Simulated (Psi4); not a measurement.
**Single-point calculation, with input and output: CH$_{4}$SZn**

System: CH$_{4}$SZn, SMILES [CH3][Zn][SH].
Method: B3LYP/cc-pVDZ, RKS (Psi4 1.11).

The run did not end well. The geometry comes from this level: PBE0-D4/def2-TZVP.

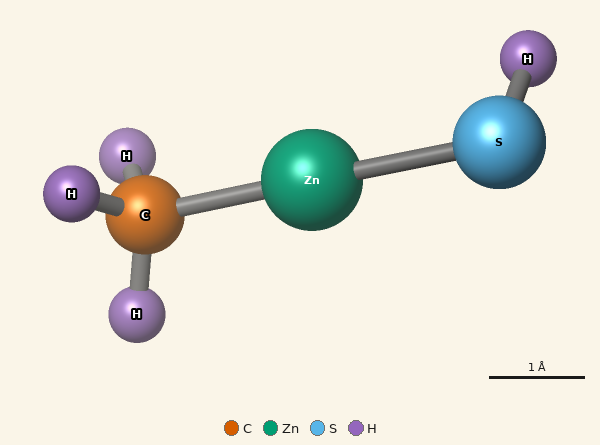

*The structure as given in the input (ball-and-stick view, seen at a tilt). Sticks mark near contacts.*

Bond lengths as drawn: C–H 1.09 Å, C–Zn 1.93 Å, H–S 1.34 Å and S–Zn 2.18 Å.

Input file (ch4szn.in)
```
memory 1600 MB

molecule {
  0 1
  C     -1.027100     0.690800    -0.401500
  Zn     0.354200    -0.396800     0.404800
  S      1.891900    -1.625100     1.335300
  H     -1.924500     0.097500    -0.588400
  H     -0.682400     1.099200    -1.354000
  H     -1.291400     1.524300     0.252400
  H      2.740500    -1.458000     0.305700
  units angstrom
  symmetry c1
}

set basis cc-pVDZ
set scf_type df
set damping_percentage 30

E, wfn = energy("b3lyp", return_wfn=True)
```

Hardware: 1 thread of AMD EPYC (Zen 3), 64 GiB of memory available, shared host.

Command:
```bash
psi4 -i ch4szn.in -o ch4szn.out -n 1
```

The program's output
```
Psi4 1.11 release

   => Loading Basis Set <=

    Name: CC-PVDZ
    Role: ORBITAL
    Keyword: BASIS

         ---------------------------------------------------------
                                   SCF
                              RKS Reference
                        1 Threads,   1525 MiB Core
         ---------------------------------------------------------

  ==> Geometry <==

    Molecular point group: c1
    Full point group: C1

    Geometry (in Angstrom), charge = 0, multiplicity = 1:

       Center              X                  Y                   Z               Mass
    ------------   -----------------  -----------------  -----------------  -----------------
         C           -1.649257062958     1.296186329615    -0.958600785883    12.000000000000
         ZN          -0.267957062958     0.208586329615    -0.152300785883    63.929142010000
         S            1.269742937042    -1.019713670385     0.778199214117    31.972071174400
         H           -2.546657062958     0.702886329615    -1.145500785883     1.007825032230
         H           -1.304557062958     1.704586329615    -1.911100785883     1.007825032230
         H           -1.913557062958     2.129686329615    -0.304700785883     1.007825032230
         H            2.118342937042    -0.852613670385    -0.251400785883     1.007825032230

  Running in c1 symmetry.

  Rotational constants: A =      3.42604  B =      0.08269  C =      0.08199 [cm^-1]
  Rotational constants: A = 102710.08029  B =   2479.10168  C =   2457.97305 [MHz]
  Nuclear repulsion =  225.635284195055192

  Charge       = 0
  Multiplicity = 1
  Electrons    = 56
  Nalpha       = 28
  Nbeta        = 28

  ==> Algorithm <==

  SCF Algorithm Type is DF.
  DIIS enabled.
  MOM disabled.
  Fractional occupation disabled.
  Guess Type is SAD.
  Energy threshold   = 1.00e-06
  Density threshold  = 1.00e-06
  Integral threshold = 1.00e-12

  ==> Primary Basis <==

  Basis Set: CC-PVDZ
    Blend: CC-PVDZ
    Number of shells: 41
    Number of basis functions: 95
    Number of Cartesian functions: 103
    Spherical Harmonics?: true
    Max angular momentum: 3

  ==> DFT Potential <==

   => LibXC <=

    Version 7.1.2

   => Composite Functional: B3LYP <=

    B3LYP Hyb-GGA Exchange-Correlation Functional

    Deriv               =              1
    GGA                 =           TRUE
    Meta                =          FALSE

    Exchange Hybrid     =           TRUE
    MP2 Hybrid          =          FALSE

   => Exchange Functionals <=

    0.0800   Slater exchange
    0.7200         Becke 88

   => Exact (HF) Exchange <=

    0.2000               HF

   => Correlation Functionals <=

    0.1900   Vosko, Wilk & Nusair (VWN5_RPA)
    0.8100   Lee, Yang & Parr

   => LibXC Density Thresholds  <==

    XC_HYB_GGA_XC_B3LYP:  1.00E-15

   => Molecular Quadrature <=

    Radial Scheme          =       TREUTLER
    Pruning Scheme         =           NONE
    Nuclear Scheme         =       TREUTLER

    Blocking Scheme        =         OCTREE
    BS radius alpha        =              1
    Pruning alpha          =              1
    Radial Points          =             75
    Spherical Points       =            302
    Total Points           =         152408
    Total Blocks           =           1197
    Max Points             =            256
    Max Functions          =             95
    Weights Tolerance      =       1.00E-15

   => Loading Basis Set <=

    Name: (CC-PVDZ AUX)
    Role: JKFIT
    Keyword: DF_BASIS_SCF

  ==> Integral Setup <==

  DFHelper Memory: AOs need 0.041 GiB; user supplied 0.778 GiB.
  SCF_SUBTYPE=INCORE selected. In-core MEM_DF algorithm will be used.
  Using in-core AOs.

  ==> MemDFJK: Density-Fitted J/K Matrices <==

    J tasked:                   Yes
    K tasked:                   Yes
    wK tasked:                   No
    Memory [MiB]:               796
    Algorithm:                 Core
    Schwarz Cutoff:           1E-12
    Mask sparsity (%):       0.3546
    Fitting Condition:        1E-10

   => Auxiliary Basis Set <=

  Basis Set: (CC-PVDZ AUX)
    Blend: CC-PVDZ-JKFIT + DEF2-UNIVERSAL-JKFIT
    Number of shells: 154
    Number of basis functions: 538
    Number of Cartesian functions: 688
    Spherical Harmonics?: true
    Max angular momentum: 6

  Cached 100.0% of DFT collocation blocks in 0.340 [GiB].

  Minimum eigenvalue in the overlap matrix is 2.0335467259E-03.
  Reciprocal condition number of the overlap matrix is 3.6573533066E-04.
    Using symmetric orthogonalization.

  ==> Pre-Iterations <==

  SCF Guess: Superposition of Atomic Densities via on-the-fly atomic UHF (no occupation information).

   -------------------------
    Irrep   Nso     Nmo
   -------------------------
     A         95      95
   -------------------------
    Total      95      95
   -------------------------

  ==> Iterations <==

                           Total Energy        Delta E     RMS |[F,P]|

   @DF-RKS iter SAD: -2215.17284691796840   -2.21517e+03   0.00000e+00
   @DF-RKS iter   1: -2215.29023929776258   -1.17392e-01   4.22945e-02 ADIIS/DIIS
   @DF-RKS iter   2: -2166.28416788971026    4.90061e+01   9.42572e-02 ADIIS/DIIS/DAMP=30%

Exception: ADIIS minimization failed. File a bug, and include your entire input and output files.

Printing out the relevant lines from the Psithon --> Python processed input file:
    """)
    core.IO.set_default_namespace("")
    core.set_global_option("BASIS", "cc-pVDZ")
    core.set_global_option("SCF_TYPE", "df")
    core.set_global_option("DAMPING_PERCENTAGE", 30)
--> E, wfn = energy("b3lyp", return_wfn=True)

!----------------------------------------------------------------------------------!
!                                                                                  !
!  ADIIS minimization failed. File a bug, and include your entire input and output !
!     files.                                                                       !
!                                                                                  !
!----------------------------------------------------------------------------------!

    Psi4 run time: 0:00:16.68
```

What the run reported

```csv
quantity,value
outcome,not converged
wall time,19 s
peak memory,1.1 GiB
```

What went wrong

The run did not converge: “ADIIS minimization failed. File a bug, and include your entire input and output files.” Its last values are not results.
